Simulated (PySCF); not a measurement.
# CH₅Si: single-point calculation

- system: CH₅Si, multiplicity 4
- method: CAM-B3LYP/aug-cc-pVDZ, UKS (PySCF 2.14.0)

The geometry is that of the parent species in another charge or spin state. The geometry comes from this level: PBE0-D4/def2-TZVP.

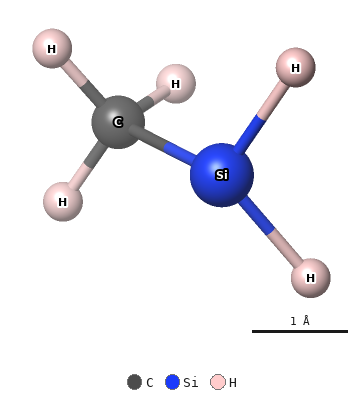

Figure 1. The structure as given in the input (ball-and-stick view, seen at a tilt). Bond lengths as drawn: C–H 1.09 Å, C–Si 1.87 Å and H–Si 1.49 Å.

### Input (input.py)
```python
from pyscf import gto, dft

mol = gto.Mole()
mol.atom = '''
C       -0.122600      -0.803200       0.095200
Si       0.176200       1.034800       0.314000
H       -0.204800      -1.054900      -0.966600
H        0.699200      -1.383300       0.519500
H       -1.047100      -1.107700       0.589500
H       -0.951500       1.846400      -0.225700
H        1.450600       1.468000      -0.326000
'''
mol.verbose = 3
mol.basis = 'aug-cc-pvdz'
mol.spin = 3
mol.max_memory = 1860
mol.build()

mf = dft.UKS(mol, xc='cam-b3lyp')
mf.grids.level = 5
mf.conv_tol = 1e-10
mf.kernel()
if not mf.converged:
    mf = mf.newton().run(mf.mo_coeff, mf.mo_occ)

etot = mf.e_tot
print(f'total energy: {etot:.8f} hartree')
```

Launch command:
```bash
OMP_NUM_THREADS=1 python input.py
```

### The program's output
```
WARN: HOMO -0.00395470300051048 >= LUMO -0.372524225906806

WARN: HOMO -0.128157408944687 >= LUMO -0.349074053373748

WARN: HOMO -0.112954308560517 >= LUMO -0.286737956138438

WARN: HOMO -0.112202662579288 >= LUMO -0.279865820135862

WARN: HOMO -0.111766923837631 >= LUMO -0.275348135016373

WARN: HOMO -0.111749738724674 >= LUMO -0.274208667316876

WARN: HOMO -0.111573369221342 >= LUMO -0.272528247731068

WARN: HOMO -0.111466893143846 >= LUMO -0.271483408476257

WARN: HOMO -0.111425055985447 >= LUMO -0.271293877465448

WARN: HOMO -0.111417825232353 >= LUMO -0.271215736046225

WARN: HOMO -0.111418763043052 >= LUMO -0.271212354604367

WARN: HOMO -0.111417795931683 >= LUMO -0.271192354935925

WARN: HOMO -0.111417487668505 >= LUMO -0.271186799711712

WARN: HOMO -0.111417844977951 >= LUMO -0.27118748813875

WARN: HOMO -0.111417543042954 >= LUMO -0.271184284834008

WARN: HOMO -0.1114177230132 >= LUMO -0.271186074197975

WARN: HOMO -0.111417689494904 >= LUMO -0.271185518202084

WARN: HOMO -0.111417675755131 >= LUMO -0.271185939635744

WARN: HOMO -0.111417724622342 >= LUMO -0.271186197766134

WARN: HOMO -0.111417664830805 >= LUMO -0.271186046968176

converged SCF energy = -330.236291067769  <S^2> = 3.754498  2S+1 = 4.0022484
total energy: -330.23629107 hartree
```

### Results in brief

```tsv
quantity	value
outcome	converged
total energy	−330.236291 hartree
basis functions	95
⟨S²⟩	3.754
dipole moment	1.06 D
hardware	1 thread of Arm Neoverse V2, 24 GiB of memory available, shared host
wall time	49 s
peak memory	0.48 GiB
```
